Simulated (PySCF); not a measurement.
**PF (PF) (triplet): density, localisation and related maps**

The calculation's input:

```
{"job": {"kind": "epr"}, "charge": 0, "multiplicity": 3}
F      0.817673    -0.023195    -0.001427
P     -0.800183    -0.005615    -0.010693
```

Command:

```sh
OMP_NUM_THREADS=1 python probes_run.py task.json out
```

Geometry: PBE0-D3(BJ)/def2-SVP.

The calculation used UKS B3LYP, IGLO-III on F P, non-relativistic, mean-field spin-orbit, GIAO (PySCF 2.14.0, density-fitted response routines).

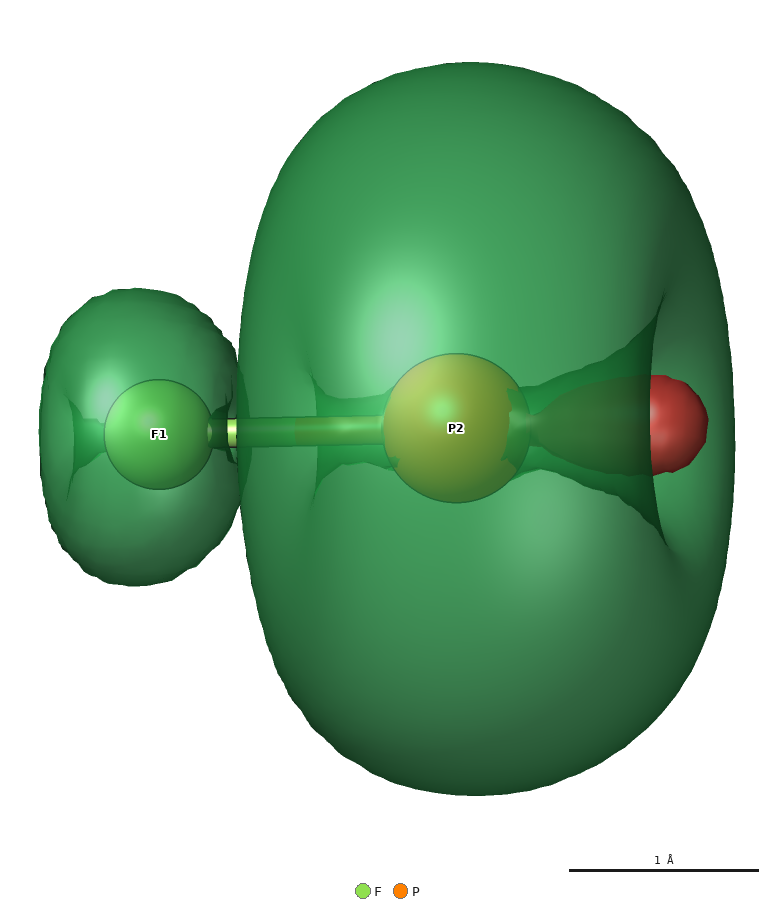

Figure 1. Isosurfaces of the spin density at +0.015 (green) and −0.015 e/Å³ (red), seen from one side.

**Which atoms carry the spin?**

The unpaired spin (2 electrons) lies mostly on P2 (about 1.8) and F1 (about 0.2), in electrons by Hirshfeld's partition.

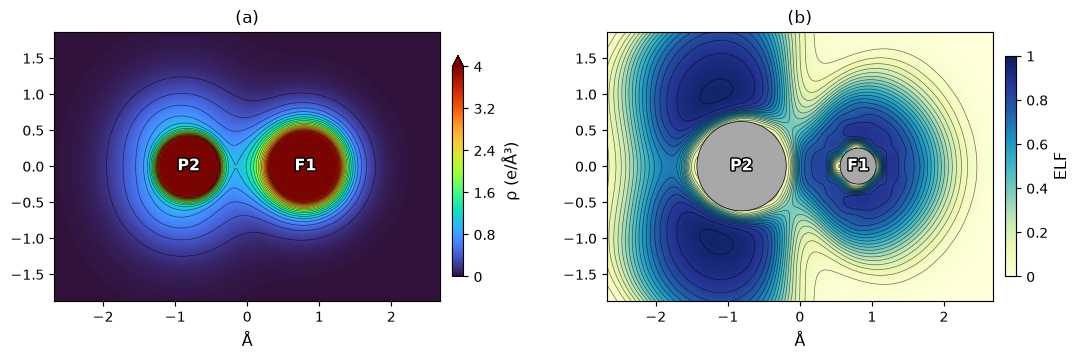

Figure 2. (a) total electron density; (b) ELF on a plane that holds the molecular axis. Grey discs cover the atomic cores in the ELF map.

**Read the bonding off the picture.**

Atoms in the plane: F and P.
P–F (1.62 Å): ρ at the midpoint is about 1.2 e/Å³; the ELF peaks at about 0.85 between the atoms, as expected for a shared but strongly polarised pair.
The ELF also peaks beside P2 and F1, away from the bonds: non-bonding electrons, paired or unpaired.

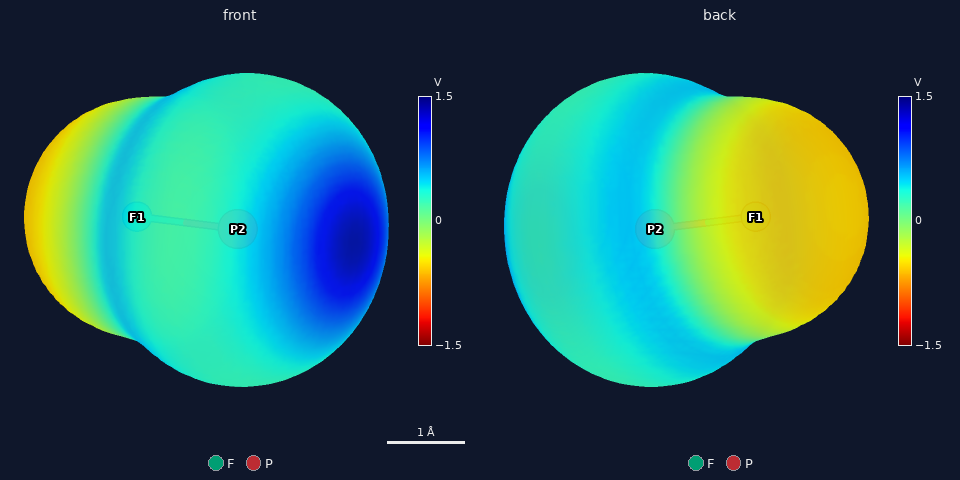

Figure 3. The electrostatic potential painted on the density surface at 0.002 e/bohr³, seen from the front and from behind; the colour scale runs from red (negative) to blue (positive).

**Describe the electrostatic potential map.**

The most negative region (about −0.6 V) lies over F1, the most positive (about +1.3 V) over P2.

Run time: the PySCF run behind this (2 atoms in its input) took 4.5 s on one thread of Intel Xeon at 2.8 GHz, with a peak memory of 0.28 GiB. The host was shared with other jobs.
